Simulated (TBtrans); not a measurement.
# Conductance against thickness: layers of BaO(001) between Ca(100) leads

Runs of layers of BaO(001) between Ca(100) leads, by PBE in SIESTA and TBtrans, DZP basis; each point is a run of its own. The atoms stand where they were built, without relaxation. Both spins are treated alike. The vertical scale is logarithmic.

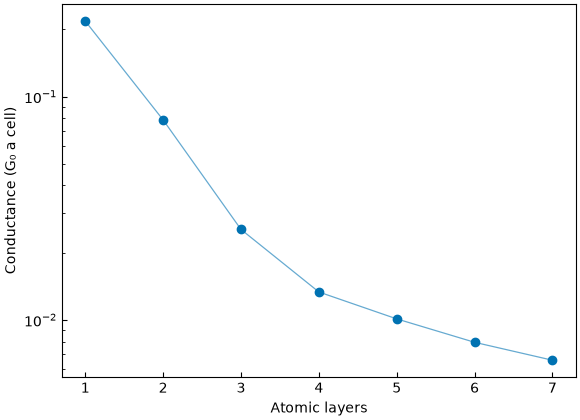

With one layer the conductance is 0.218 G₀ a cell, with seven it is 0.00659.

Values given without a source come from calculations.

Wall times in the study that this comes from, which may hold more runs than are used here (TBtrans, transmission, PBE, k-mesh 8×8×2, basis DZP, transverse mesh 14×14), all on 4 MPI ranks of AMD EPYC 9R14 (Zen 4), shared host:

| formula | atoms | wall time |
| --- | --- | --- |
| BaCa13O | 15 | 8.8 s |
| BaCa6O | 16 | 8.9 s |
| Ba3Ca13O3 | 19 | 9.2 s |
| BaCa3O | 20 | 10 s |
| Ba5Ca13O5 | 23 | 10 s |
| BaCa2O | 24 | 12 s |
| Ba7Ca13O7 | 27 | 12 s |

Each time is that of one step. Some steps read the files of earlier runs, which need not all be listed here.
